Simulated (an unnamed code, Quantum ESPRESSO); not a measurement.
# Complex bands of CuCl, zinc blende type, lattice constant set to 5.126 Å, part 2 of 4

How good a tunnel barrier is CuCl, zinc blende type, lattice constant set to 5.126 Å?

Quantum ESPRESSO 7.5; plane-wave DFT, LDA, GBRV ultrasoft pseudopotentials; cross-check by the unnamed code with PAW datasets.

So far. Step 2 (SCF with pw.x): The run needed 16 iterations to bring the estimated error under 1e-09 Ry.

### 3. Complex bands with pwcond.x

Level of this step: complex band structure by pwcond; plane-wave DFT, LDA, GBRV ultrasoft pseudopotentials (Quantum ESPRESSO).

ikind = 0 solves one period of the crystal for all kz, real and complex, at each energy and k across. ewind and epsproj trim the two-dimensional plane-wave basis; nz1 sets the subslabs.

The input, cbs.in:

```
&inputcond
  outdir = './out'
  prefixl = 'scf'
  band_file = 'cbs'
  ikind = 0
  ewind = 4.0
  epsproj = 1e-05
  nz1 = 7
  energy0 = 4.93
  denergy = -0.17
/
4
  0.00000000 0.00000000 1.00000000
  0.50000000 0.00000000 1.00000000
  0.50000000 0.50000000 1.00000000
  0.25000000 0.00000000 1.00000000
42
```

The run is started by

```sh
OMP_NUM_THREADS=1 mpirun -n 2 pwcond.x -in cbs.in > cbs.out
```

Output:

```text
[banner, memory and clock lines left out]
Program PWCOND v.7.5 starts

          URL

     ./out/scf.save/

     IMPORTANT: XC functional enforced from input :
     Exchange-correlation= PZ
                           (   1   1   0   0   0   0   0)
     Any further DFT definition will be discarded
     Please, verify this is what you really want

     negative rho (up, down):  2.801E-02 0.000E+00
     Reading collected, re-writing distributed wavefunctions

===== INPUT FILE containing the left lead =====

     GEOMETRY:

     lattice parameter (alat)  =       6.8496  a.u.
     the volume                =     454.4671 (a.u.)^3
     the cross section         =      46.9164 (a.u.)^2
     l of the unit cell        =       1.4142 (alat)
     number of atoms/cell      =            4
     number of atomic types    =            2

     crystal axes: (cart. coord. in units of alat)
               a(1) = (  1.0000  0.0000  0.0000 )
               a(2) = (  0.0000  1.0000  0.0000 )
               a(3) = (  0.0000  0.0000  1.4142 )

   Cartesian axes

     site n.     atom                  positions (alat units)
          1        Cu     tau(  1)=(  0.0000  0.0000  1.4142  )
          2        Cl     tau(  2)=(  0.5000  0.0000  0.3536  )
          3        Cu     tau(  3)=(  0.5000  0.5000  0.7071  )
          4        Cl     tau(  4)=(  0.0000  0.5000  1.0607  )

     nr1s                      =           27
     nr2s                      =           27
     nr3s                      =           40
     nr1sx                     =           27
     nr2sx                     =           27
     nr3sx                     =           40
     nr1                       =           32
     nr2                       =           32
     nr3                       =           45
     nr1x                      =           32
     nr2x                      =           32
     nr3x                      =           45

 _______________________________
  Radii of nonlocal spheres:

     type       ibeta     ang. mom.          radius (alat units)
       Cu         1         0                    0.2281
       Cu         2         0                    0.2281
       Cu         3         1                    0.2281
       Cu         4         1                    0.2281
       Cu         5         2                    0.2281
       Cu         6         2                    0.2281
       Cl         1         0                    0.1906
       Cl         2         0                    0.1906
       Cl         3         1                    0.1906
       Cl         4         1                    0.1906
       Cl         5         2                    0.1906
       Cl         6         2                    0.1906
----- General information -----

----- Complex band structure calculation -----

     nrx                       =           27
     nry                       =           27
     nz1                       =            7

     energy0               =         4.9E+00
     denergy               =        -1.7E-01
     nenergy               =         42
     ecut2d                =         4.0E+01
     ewind                 =         4.0E+00
     epsproj               =         1.0E-05

     number of k_|| points=    4
                       cryst. coord.
        k(    1) = (   0.0000000   0.0000000), wk =   0.2500000
        k(    2) = (   0.5000000   0.0000000), wk =   0.2500000
        k(    3) = (   0.5000000   0.5000000), wk =   0.2500000
        k(    4) = (   0.2500000   0.0000000), wk =   0.2500000
----- Information about left lead -----

     nocros                   =           18
     noins                    =           54
     norb                     =           90
     norbf                    =           90
     nrz                      =           40

      iorb      type   ibeta   ang. mom.   m       position (alat)
        1        1       1        0        1   taunew(   1)=(  0.0000  0.0000  0.0000)
        2        1       2        0        1   taunew(   2)=(  0.0000  0.0000  0.0000)
        3        1       3        1        1   taunew(   3)=(  0.0000  0.0000  0.0000)
        4        1       3        1        2   taunew(   4)=(  0.0000  0.0000  0.0000)
        5        1       3        1        3   taunew(   5)=(  0.0000  0.0000  0.0000)
        6        1       4        1        1   taunew(   6)=(  0.0000  0.0000  0.0000)
        7        1       4        1        2   taunew(   7)=(  0.0000  0.0000  0.0000)
        8        1       4        1        3   taunew(   8)=(  0.0000  0.0000  0.0000)
        9        1       5        2        1   taunew(   9)=(  0.0000  0.0000  0.0000)
       10        1       5        2        2   taunew(  10)=(  0.0000  0.0000  0.0000)
       11        1       5        2        3   taunew(  11)=(  0.0000  0.0000  0.0000)
       12        1       5        2        4   taunew(  12)=(  0.0000  0.0000  0.0000)
       13        1       5        2        5   taunew(  13)=(  0.0000  0.0000  0.0000)
       14        1       6        2        1   taunew(  14)=(  0.0000  0.0000  0.0000)
       15        1       6        2        2   taunew(  15)=(  0.0000  0.0000  0.0000)
       16        1       6        2        3   taunew(  16)=(  0.0000  0.0000  0.0000)
       17        1       6        2        4   taunew(  17)=(  0.0000  0.0000  0.0000)
       18        1       6        2        5   taunew(  18)=(  0.0000  0.0000  0.0000)
       19        2       1        0        1   taunew(  19)=(  0.5000  0.0000  0.3536)
       20        2       2        0        1   taunew(  20)=(  0.5000  0.0000  0.3536)
       21        2       3        1        1   taunew(  21)=(  0.5000  0.0000  0.3536)
       22        2       3        1        2   taunew(  22)=(  0.5000  0.0000  0.3536)
       23        2       3        1        3   taunew(  23)=(  0.5000  0.0000  0.3536)
       24        2       4        1        1   taunew(  24)=(  0.5000  0.0000  0.3536)
       25        2       4        1        2   taunew(  25)=(  0.5000  0.0000  0.3536)
       26        2       4        1        3   taunew(  26)=(  0.5000  0.0000  0.3536)
       27        2       5        2        1   taunew(  27)=(  0.5000  0.0000  0.3536)
       28        2       5        2        2   taunew(  28)=(  0.5000  0.0000  0.3536)
       29        2       5        2        3   taunew(  29)=(  0.5000  0.0000  0.3536)
       30        2       5        2        4   taunew(  30)=(  0.5000  0.0000  0.3536)
       31        2       5        2        5   taunew(  31)=(  0.5000  0.0000  0.3536)
       32        2       6        2        1   taunew(  32)=(  0.5000  0.0000  0.3536)
       33        2       6        2        2   taunew(  33)=(  0.5000  0.0000  0.3536)
       34        2       6        2        3   taunew(  34)=(  0.5000  0.0000  0.3536)
       35        2       6        2        4   taunew(  35)=(  0.5000  0.0000  0.3536)
       36        2       6        2        5   taunew(  36)=(  0.5000  0.0000  0.3536)
       37        1       1        0        1   taunew(  37)=(  0.5000  0.5000  0.7071)
       38        1       2        0        1   taunew(  38)=(  0.5000  0.5000  0.7071)
       39        1       3        1        1   taunew(  39)=(  0.5000  0.5000  0.7071)
       40        1       3        1        2   taunew(  40)=(  0.5000  0.5000  0.7071)
       41        1       3        1        3   taunew(  41)=(  0.5000  0.5000  0.7071)
       42        1       4        1        1   taunew(  42)=(  0.5000  0.5000  0.7071)
       43        1       4        1        2   taunew(  43)=(  0.5000  0.5000  0.7071)
       44        1       4        1        3   taunew(  44)=(  0.5000  0.5000  0.7071)
       45        1       5        2        1   taunew(  45)=(  0.5000  0.5000  0.7071)
       46        1       5        2        2   taunew(  46)=(  0.5000  0.5000  0.7071)
       47        1       5        2        3   taunew(  47)=(  0.5000  0.5000  0.7071)
       48        1       5        2        4   taunew(  48)=(  0.5000  0.5000  0.7071)
       49        1       5        2        5   taunew(  49)=(  0.5000  0.5000  0.7071)
       50        1       6        2        1   taunew(  50)=(  0.5000  0.5000  0.7071)
       51        1       6        2        2   taunew(  51)=(  0.5000  0.5000  0.7071)
       52        1       6        2        3   taunew(  52)=(  0.5000  0.5000  0.7071)
       53        1       6        2        4   taunew(  53)=(  0.5000  0.5000  0.7071)
       54        1       6        2        5   taunew(  54)=(  0.5000  0.5000  0.7071)
       55        2       1        0        1   taunew(  55)=(  0.0000  0.5000  1.0607)
       56        2       2        0        1   taunew(  56)=(  0.0000  0.5000  1.0607)
       57        2       3        1        1   taunew(  57)=(  0.0000  0.5000  1.0607)
       58        2       3        1        2   taunew(  58)=(  0.0000  0.5000  1.0607)
       59        2       3        1        3   taunew(  59)=(  0.0000  0.5000  1.0607)
       60        2       4        1        1   taunew(  60)=(  0.0000  0.5000  1.0607)
       61        2       4        1        2   taunew(  61)=(  0.0000  0.5000  1.0607)
       62        2       4        1        3   taunew(  62)=(  0.0000  0.5000  1.0607)
       63        2       5        2        1   taunew(  63)=(  0.0000  0.5000  1.0607)
       64        2       5        2        2   taunew(  64)=(  0.0000  0.5000  1.0607)
       65        2       5        2        3   taunew(  65)=(  0.0000  0.5000  1.0607)
       66        2       5        2        4   taunew(  66)=(  0.0000  0.5000  1.0607)
       67        2       5        2        5   taunew(  67)=(  0.0000  0.5000  1.0607)
       68        2       6        2        1   taunew(  68)=(  0.0000  0.5000  1.0607)
       69        2       6        2        2   taunew(  69)=(  0.0000  0.5000  1.0607)
       70        2       6        2        3   taunew(  70)=(  0.0000  0.5000  1.0607)
       71        2       6        2        4   taunew(  71)=(  0.0000  0.5000  1.0607)
       72        2       6        2        5   taunew(  72)=(  0.0000  0.5000  1.0607)
       73        1       1        0        1   taunew(  73)=(  0.0000  0.0000  1.4142)
       74        1       2        0        1   taunew(  74)=(  0.0000  0.0000  1.4142)
       75        1       3        1        1   taunew(  75)=(  0.0000  0.0000  1.4142)
       76        1       3        1        2   taunew(  76)=(  0.0000  0.0000  1.4142)
       77        1       3        1        3   taunew(  77)=(  0.0000  0.0000  1.4142)
       78        1       4        1        1   taunew(  78)=(  0.0000  0.0000  1.4142)
       79        1       4        1        2   taunew(  79)=(  0.0000  0.0000  1.4142)
       80        1       4        1        3   taunew(  80)=(  0.0000  0.0000  1.4142)
       81        1       5        2        1   taunew(  81)=(  0.0000  0.0000  1.4142)
       82        1       5        2        2   taunew(  82)=(  0.0000  0.0000  1.4142)
       83        1       5        2        3   taunew(  83)=(  0.0000  0.0000  1.4142)
       84        1       5        2        4   taunew(  84)=(  0.0000  0.0000  1.4142)
       85        1       5        2        5   taunew(  85)=(  0.0000  0.0000  1.4142)
       86        1       6        2        1   taunew(  86)=(  0.0000  0.0000  1.4142)
       87        1       6        2        2   taunew(  87)=(  0.0000  0.0000  1.4142)
       88        1       6        2        3   taunew(  88)=(  0.0000  0.0000  1.4142)
       89        1       6        2        4   taunew(  89)=(  0.0000  0.0000  1.4142)
       90        1       6        2        5   taunew(  90)=(  0.0000  0.0000  1.4142)
 ngper, shell number =          145          23
 ngper, n2d =          145         145
---  E-Ef =    4.9300000  k =    0.0000000   0.0000000
---  ie =          1  ik =          1
 Nchannels of the left tip =            1
 Right moving states:
   k1(2pi/a)   k2(2pi/a)   E-Ef (eV)
  -0.4784846  -0.0000000   4.9300000
 Left moving states:
   k1(2pi/a)   k2(2pi/a)   E-Ef (eV)
   0.4784849   0.0000000   4.9300000

---  E-Ef =    4.7600000  k =    0.0000000   0.0000000
---  ie =          2  ik =          1
 Nchannels of the left tip =            1
 Right moving states:
   k1(2pi/a)   k2(2pi/a)   E-Ef (eV)
   0.4244674  -0.0000000   4.7600000
 Left moving states:
   k1(2pi/a)   k2(2pi/a)   E-Ef (eV)
  -0.4244668   0.0000000   4.7600000
[... further energies and points left out ...]
---  E-Ef =   -1.8700000  k =    0.2500000   0.0000000
---  ie =         41  ik =          4
 Nchannels of the left tip =            1
 Right moving states:
   k1(2pi/a)   k2(2pi/a)   E-Ef (eV)
   0.3802173  -0.0000000  -1.8700000
 Left moving states:
   k1(2pi/a)   k2(2pi/a)   E-Ef (eV)
  -0.3802176  -0.0000000  -1.8700000

---  E-Ef =   -2.0400000  k =    0.2500000   0.0000000
---  ie =         42  ik =          4
 Nchannels of the left tip =            0
 Right moving states:
   k1(2pi/a)   k2(2pi/a)   E-Ef (eV)
 Left moving states:
   k1(2pi/a)   k2(2pi/a)   E-Ef (eV)

Note: The following floating-point exceptions are signalling: IEEE_UNDERFLOW_FLAG IEEE_DENORMAL
Note: The following floating-point exceptions are signalling: IEEE_UNDERFLOW_FLAG IEEE_DENORMAL
```

Read from the output:

```
peak of the smallest κ at the zone centre : 0.112 Å⁻¹
energy of the peak at the zone centre     : 0.34 eV
peak of the smallest κ at (1/2, 0)        : 0.402 Å⁻¹
peak of the smallest κ at (1/2, 1/2)      : 0.563 Å⁻¹
peak of the smallest κ at (1/4, 0)        : 0.354 Å⁻¹
```

K across = (0, 0) in the cell's reciprocal vectors; values within 0.0025 1/Å of each other count once, columns are sorted by size at each energy, a dash where no further value was kept. Table of Im kz of the slowest decaying states by energy, zero at the highest filled level of the SCF mesh:

```tsv
energy (eV)	decay 1 (Å⁻¹)	decay 2 (Å⁻¹)	decay 3 (Å⁻¹)
-2.04	0.05	0.386	0.398
-1.53	0.622	0.797	1.29
-1.02	0.673	1.05	1.28
-0.51	0.677	1.20	1.29
0.00	0.006	0.016	0.716
0.17	0.101	0.216	0.729
0.68	0.051	0.398	0.753
1.19	0.488	0.754	1.23
1.70	0.541	0.731	1.21
2.21	0.571	0.676	1.19
2.72	0.573	0.584	1.16
3.40	0.111	0.578	1.13
3.91	0.216	0.487	0.558
4.42	0.206	0.246	0.524
4.93	0.256	0.474	1.05
```

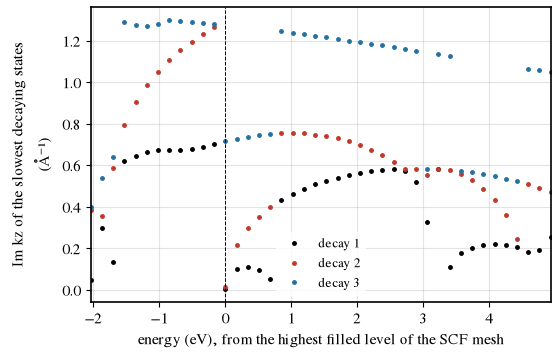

Im kz of the slowest decaying states against energy.

K across = (0, 0) in the cell's reciprocal vectors. Re kz of states that move upwards against energy, zero at the highest filled level of the SCF mesh:

```tsv
energy (eV)	channel 1 (Å⁻¹)	channel 2 (Å⁻¹)	channel 3 (Å⁻¹)
-2.04	-0.548	-	-
-1.53	0.240	0.240	0.322
-1.02	0.557	0.561	0.561
-0.51	-0.420	-0.420	-0.366
0.00	-	-	-
0.17	-	-	-
0.68	-	-	-
1.19	0.184	-	-
1.70	0.296	-	-
2.21	0.399	-	-
2.72	0.506	-	-
3.40	-	-	-
3.91	-	-	-
4.42	-	-	-
4.93	-0.587	-	-
```

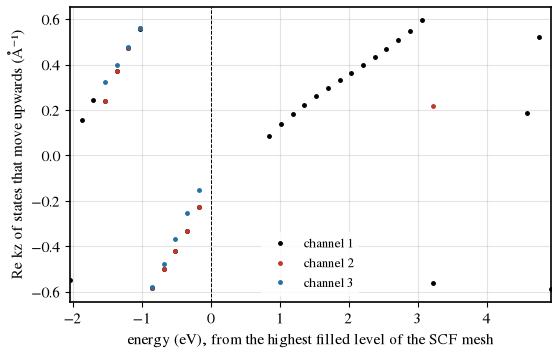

Re kz of states that move upwards against energy.

K across = (1/2, 0) in the cell's reciprocal vectors; values within 0.0025 1/Å of each other count once, columns are sorted by size at each energy, a dash where no further value was kept. Im kz of the slowest decaying states against energy, zero at the highest filled level of the SCF mesh:

```tsv
energy (eV)	decay 1 (Å⁻¹)	decay 2 (Å⁻¹)	decay 3 (Å⁻¹)
-2.04	0.113	0.192	0.491
-1.53	0.108	0.419	0.745
-1.02	0.333	0.847	1.17
-0.51	0.268	0.41	0.916
0.00	0.367	0.717	0.985
0.17	0.383	0.788	1.01
0.68	0.402	0.992	1.13
1.19	0.392	1.15	1.41
1.70	0.358	1.16	1.20
2.21	0.297	1.03	1.18
2.72	0.187	0.945	0.966
3.40	0.791	0.856	1.58
3.91	0.686	0.793	1.65
4.42	0.581	0.728	1.68
4.93	0.143	0.464	0.658
```

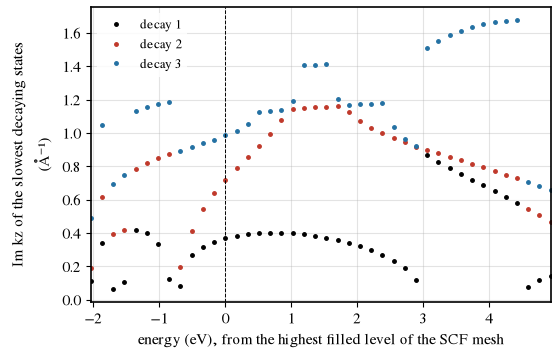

Im kz of the slowest decaying states against energy.

K across = (1/2, 1/2) in the cell's reciprocal vectors; values within 0.0025 1/Å of each other count once, columns are sorted by size at each energy, a dash where no further value was kept. Im kz of the slowest decaying states against energy, zero at the highest filled level of the SCF mesh:

```tsv
energy (eV)	decay 1 (Å⁻¹)	decay 2 (Å⁻¹)	decay 3 (Å⁻¹)
-2.04	0.463	0.824	1.03
-1.70	0.074	0.429	0.72
-1.19	0.087	0.584	1.07
-0.85	0.437	0.574	1.11
-0.34	0.556	0.777	0.972
0.00	0.54	0.914	1.33
0.34	0.521	0.943	1.36
0.85	0.484	0.792	1.15
1.19	0.454	0.712	1.25
1.70	0.401	0.636	1.35
2.04	0.356	0.593	1.39
2.55	0.27	0.531	1.43
2.89	0.185	0.486	1.43
3.23	0.437	1.43	1.49
3.74	0.347	1.43	1.51
4.08	0.267	1.42	1.52
4.59	1.41	1.52	1.65
4.93	1.40	1.52	1.62
```

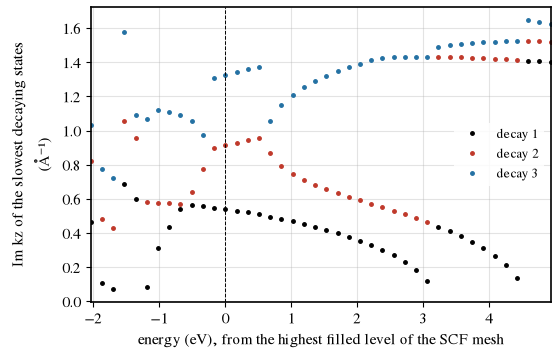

Im kz of the slowest decaying states, plotted against energy.

K across = (1/4, 0) in the cell's reciprocal vectors; values within 0.0025 1/Å of each other count once, columns are sorted by size at each energy, a dash where no further value was kept. The Im kz of the slowest decaying states by energy, zero at the highest filled level of the SCF mesh:

```tsv
energy (eV)	decay 1 (Å⁻¹)	decay 2 (Å⁻¹)	decay 3 (Å⁻¹)
-2.04	0.077	0.122	0.466
-1.53	0.422	0.749	0.91
-1.02	0.786	0.808	1.07
-0.51	0.843	1.03	1.21
0.00	0.244	0.259	0.893
0.17	0.295	0.341	0.907
0.68	0.346	0.51	0.942
1.19	0.353	0.614	0.965
1.70	0.323	0.692	0.976
2.21	0.225	0.764	0.97
2.72	0.367	0.74	0.897
3.40	0.431	0.504	0.855
3.91	0.265	0.445	0.815
4.42	0.199	0.443	0.735
4.93	0.223	0.424	0.633
```

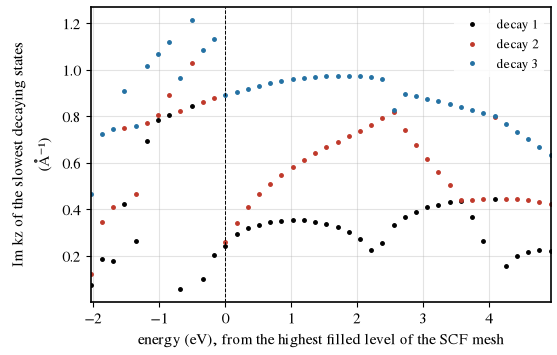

Im kz of the slowest decaying states, plotted against energy.

By routine:

```tsv
routine	calls
PWCOND	1
scatter_forw	168
compbs	168
compbs_2	168
local	4
init	1
poten	1
```

(Part 2 of 4 ends here.)

[Logs are printed without paths, hosts, clocks, repeated set-up lines and the standing remarks that a program may print on its own settings, such as how far it seeks lower states.]

[Hosts, paths, dates, database ids (printed as entryN), source tags and the programs' standing remarks are cut or masked in the printed files.]

[Maps of the electrostatic potential energy from the unnamed code leave out the sawtooth potential of an applied field or a dipole correction, so their vacuum need not be flat; planar profiles and work functions include it.]
